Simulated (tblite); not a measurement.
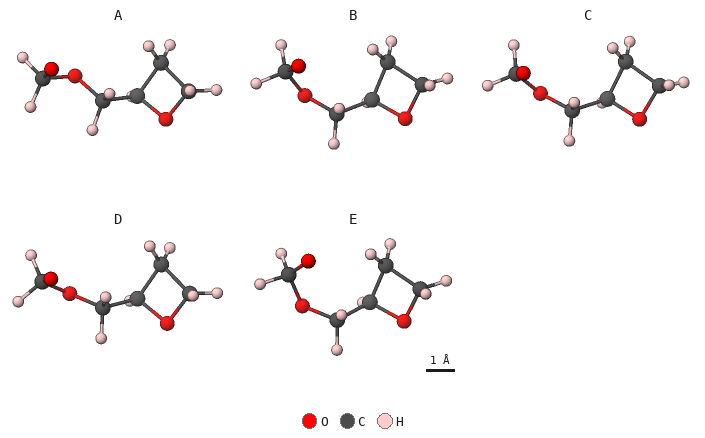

5 geometries from one relaxation of C5H9O3 (multiplicity 2), in shuffled order. A ball-and-stick model, seen face on.

The calculation used GFN2-xTB geometry optimisation, gas phase (tblite 0.8.0). 

Question: Order the frames from highest to lowest energy.

Answer: A, D, C, B, E. They are steps 0, 30, 82, 93, 142, at +0.880 eV, +0.123 eV, +0.072 eV, +0.042 eV relative to the last. An H atom moves most after the best rigid fit: 1.04 Å. By element the largest moves are H 1.04 Å, O 0.97 Å, C 0.56 Å. Among the contacts that change: C–O 1.386 → 1.272 Å, C–O 1.376 → 1.424 Å, C–O 1.390 → 1.433 Å, C–H 1.117 → 1.086 Å. Bond angles that change, for instance: O–C–O 108.8° → 119.5°, H–C–H 110.3° → 101.1°, O–C–H 112.1° → 103.3°. Among other motions, torsion angles change about C–O by about 90°, C–O by about 60°. After 142 geometry steps the energy has fallen by 0.880 eV.

Cost: the GFN2-xTB geometry optimisation behind this (17 atoms in its input) took 0.7 s of wall time on one thread of Arm Neoverse V2, with a peak memory of 0.18 GiB. The host was shared with other jobs, which can slow a run.
